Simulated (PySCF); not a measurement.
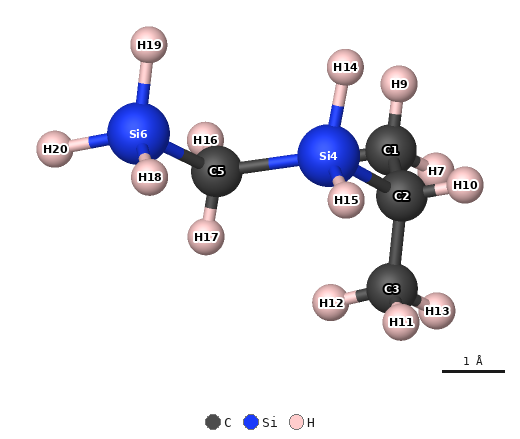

Figure 1. The structure as given in the input (ball-and-stick view, seen at a tilt; atoms are numbered from 1 in the order of the input).

## C$_{4}$H$_{14}$Si$_{2}$: a changed input and its effect

System: C$_{4}$H$_{14}$Si$_{2}$.
Method of the first run: GIAO PBE0/pcSseg-1 NMR shielding, non-relativistic, gas phase (PySCF 2.14.0).

The geometry comes from this level: GFN2-xTB. Text and figures count atoms from 1; the logs count them from 0 in places.

Input, the first run:
```
{"job": {"kind": "nmr", "xc": "PBE0", "basis": "pcSseg-1"}, "charge": 0, "multiplicity": 1}
C     -1.864418    -1.374878    -0.076463
C     -1.576626     0.033818     0.436317
C     -1.966264     1.063249    -0.621358
Si     0.243572     0.234363     0.993638
C      1.438173    -0.042748    -0.456379
Si     3.276045     0.129428    -0.019057
H     -2.919214    -1.487482    -0.326934
H     -1.283999    -1.581503    -0.973697
H     -1.610857    -2.120622     0.674028
H     -2.212290     0.202970     1.312329
H     -1.787543     2.074733    -0.262785
H     -1.387165     0.915289    -1.530924
H     -3.021614     0.973447    -0.878430
H      0.508672    -0.745312     2.056920
H      0.412951     1.591796     1.531545
H      1.271684    -1.036628    -0.872701
H      1.202756     0.662155    -1.254177
H      3.544611     1.478708     0.480245
H      3.638252    -0.852901     1.003610
H      4.088126    -0.107204    -1.218762
```

The first line tells a small driver script what to run in PySCF; the rest is the geometry in Å.

Command:
```bash
OMP_NUM_THREADS=1 python <driver script> task.json out
```

Hardware: 1 CPU thread, shared host.

Output (the first run):
```
coarse grid: 16272 points
cycle   1  E = -739.2592609231  dE =  9.515e-02  |g| = 4.690e-01  |ddm| = 3.740e+00
cycle   2  E = -739.2338004801  dE =  2.546e-02  |g| = 5.591e-01  |ddm| = 8.794e-01
cycle   3  E = -739.3165816646  dE = -8.278e-02  |g| = 4.133e-02  |ddm| = 5.326e-01
cycle   4  E = -739.3169993872  dE = -4.177e-04  |g| = 1.562e-02  |ddm| = 6.304e-02
cycle   5  E = -739.3170553761  dE = -5.599e-05  |g| = 4.526e-03  |ddm| = 1.625e-02
cycle   6  E = -739.3170601054  dE = -4.729e-06  |g| = 6.012e-04  |ddm| = 4.412e-03
final grid: 143896 points
cycle   7  E = -739.3520759570  dE = -3.323e-05  |g| = 8.521e-03  |ddm| = 2.550e-02
cycle   8  E = -739.3520656561  dE =  1.030e-05  |g| = 1.055e-02  |ddm| = 1.610e-02
cycle   9  E = -739.3520947375  dE = -2.908e-05  |g| = 5.504e-04  |ddm| = 9.323e-03
cycle  10  E = -739.3520948013  dE = -6.375e-08  |g| = 1.801e-04  |ddm| = 6.519e-04
cycle  11  E = -739.3520948087  dE = -7.460e-09  |g| = 3.633e-05  |ddm| = 1.445e-04
cycle  12  E = -739.3520948090  dE = -3.076e-10  |g| = 7.092e-06  |ddm| = 5.092e-05
converged SCF energy = -739.3520948090

GIAO shielding tensors (ppm)
atom      isotropic    diamagn.    paramagn.     s11        s22        s33       span
  0 C      166.384     248.725     -82.341    151.577    160.033    187.542     35.964
  1 C      170.490     251.586     -81.096    166.755    170.305    174.410      7.655
  2 C      166.384     248.713     -82.329    151.551    160.043    187.558     36.008
  3 Si     379.624     882.460    -502.836    336.721    379.860    422.290     85.569
  4 C      205.189     260.017     -54.828    194.994    206.889    213.685     18.691
  5 Si     422.893     878.761    -455.868    398.414    399.686    470.579     72.166
  6 H       30.473      30.069       0.404     26.012     27.813     37.593     11.581
  7 H       30.863      32.360      -1.497     26.503     30.723     35.362      8.858
  8 H       30.470      31.045      -0.576     25.680     28.310     37.420     11.740
  9 H       30.662      32.372      -1.710     26.966     27.797     37.223     10.257
 10 H       30.469      31.034      -0.565     25.679     28.304     37.424     11.745
 11 H       30.863      32.354      -1.491     26.499     30.726     35.363      8.863
 12 H       30.475      30.066       0.410     26.015     27.817     37.594     11.578
 13 H       27.614      31.577      -3.963     23.617     26.649     32.576      8.958
 14 H       27.614      31.575      -3.961     23.619     26.648     32.576      8.957
 15 H       32.007      34.133      -2.126     25.451     31.191     39.379     13.928
 16 H       32.008      34.126      -2.119     25.455     31.186     39.382     13.927
 17 H       27.831      28.245      -0.414     24.177     26.224     33.092      8.915
 18 H       27.831      28.246      -0.416     24.176     26.226     33.090      8.914
 19 H       27.529      27.642      -0.113     23.732     25.280     33.575      9.842
```

For the second run the input was changed thus:
```diff
-"basis": "pcSseg-1"
+"basis": "6-311G**"
+"pop": false
+"grid": 4
+"scf": {"aux": "def2-universal-jkfit"}
```

What does this change do to the results?

The total energy of the second run is 60.2 kcal/mol lower, which measures the change of settings and not a stability. The HOMO goes from −7.88 to −7.82 eV. The LUMO goes from 0.61 to 0.50 eV. The dipole moment goes from 1.05 to 1.09 D. Of all shieldings, the largest change is that of C1 and C3, by +3.7 ppm. The SCF takes 10 iterations against 12. The basis functions go from 186 to 208.

Output (the second run):
```
final grid: 392184 points
cycle   1  E = -739.3898024890  dE =  8.468e-02  |g| = 4.874e-01  |ddm| = 3.127e+00
cycle   2  E = -739.3642281501  dE =  2.557e-02  |g| = 5.654e-01  |ddm| = 7.793e-01
cycle   3  E = -739.4473578206  dE = -8.313e-02  |g| = 5.033e-02  |ddm| = 4.698e-01
cycle   4  E = -739.4479568874  dE = -5.991e-04  |g| = 1.818e-02  |ddm| = 6.215e-02
cycle   5  E = -739.4480327997  dE = -7.591e-05  |g| = 5.183e-03  |ddm| = 1.694e-02
cycle   6  E = -739.4480386920  dE = -5.892e-06  |g| = 7.545e-04  |ddm| = 4.151e-03
cycle   7  E = -739.4480388407  dE = -1.488e-07  |g| = 2.178e-04  |ddm| = 1.016e-03
cycle   8  E = -739.4480388515  dE = -1.072e-08  |g| = 8.450e-05  |ddm| = 2.474e-04
cycle   9  E = -739.4480388534  dE = -1.885e-09  |g| = 1.059e-05  |ddm| = 7.156e-05
cycle  10  E = -739.4480388534  dE = -2.751e-11  |g| = 2.878e-06  |ddm| = 1.333e-05
converged SCF energy = -739.4480388534

GIAO shielding tensors (ppm)
atom      isotropic    diamagn.    paramagn.     s11        s22        s33       span
  0 C      170.109     247.272     -77.163    155.423    163.497    191.407     35.984
  1 C      172.871     246.415     -73.544    168.963    173.001    176.649      7.685
  2 C      170.109     247.264     -77.155    155.398    163.505    191.423     36.026
  3 Si     381.301     881.111    -499.810    339.309    380.585    424.010     84.701
  4 C      207.644     254.193     -46.548    197.850    209.499    215.583     17.733
  5 Si     424.953     878.740    -453.787    400.141    402.175    472.544     72.403
  6 H       30.815      30.766       0.049     26.464     28.257     37.722     11.258
  7 H       31.172      31.554      -0.382     26.923     31.110     35.482      8.559
  8 H       30.784      30.932      -0.148     26.091     28.718     37.543     11.452
  9 H       30.841      32.270      -1.429     27.173     28.190     37.159      9.987
 10 H       30.783      30.925      -0.142     26.090     28.713     37.547     11.457
 11 H       31.172      31.548      -0.376     26.919     31.113     35.484      8.564
 12 H       30.817      30.763       0.054     26.467     28.261     37.723     11.256
 13 H       27.708      31.422      -3.715     23.790     26.771     32.563      8.773
 14 H       27.707      31.420      -3.713     23.791     26.769     32.562      8.771
 15 H       32.287      32.916      -0.628     25.889     31.647     39.326     13.437
 16 H       32.288      32.911      -0.623     25.892     31.642     39.328     13.436
 17 H       27.981      28.655      -0.674     24.421     26.393     33.130      8.710
 18 H       27.981      28.656      -0.675     24.420     26.395     33.129      8.709
 19 H       27.702      28.150      -0.448     24.000     25.538     33.570      9.570
```

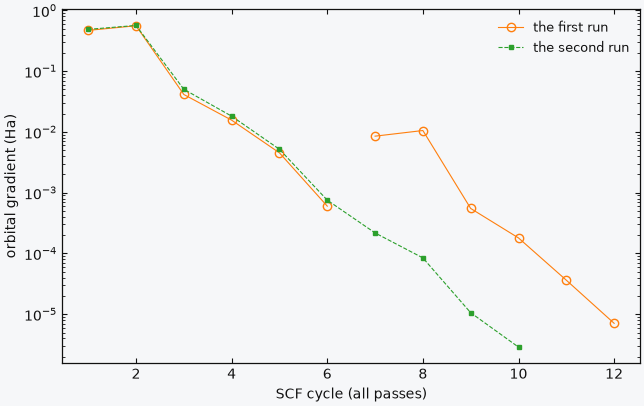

Figure 2. Convergence of the two runs: orbital gradient against the SCF cycle. A break in a curve parts two SCF passes (coarse and final grid). The first run takes 12 cycles in all, and the second run takes 10.

The two runs side by side:

| quantity | the first run | the second run |
| --- | --- | --- |
| outcome | converged | converged |
| total energy (hartree) | −739.352095 | −739.448039 |
| HOMO (eV) | −7.88 | −7.82 |
| LUMO (eV) | 0.61 | 0.50 |
| dipole moment (D) | 1.05 | 1.09 |
| shielding of C1 (ppm) | 166.4 | 170.1 |
| shielding of C2 (ppm) | 170.5 | 172.9 |
| shielding of C3 (ppm) | 166.4 | 170.1 |
| shielding of Si4 (ppm) | 379.6 | 381.3 |
| shielding of C5 (ppm) | 205.2 | 207.6 |
| shielding of Si6 (ppm) | 422.9 | 425.0 |
| shielding of H7 (ppm) | 30.5 | 30.8 |
| SCF iterations | 12 | 10 |
| basis functions | 186 | 208 |
| wall time (shared host) | 18 s | 28 s |

Hardware for the timed runs behind this: one thread of AMD EPYC 9R45. The machines were shared with other jobs.
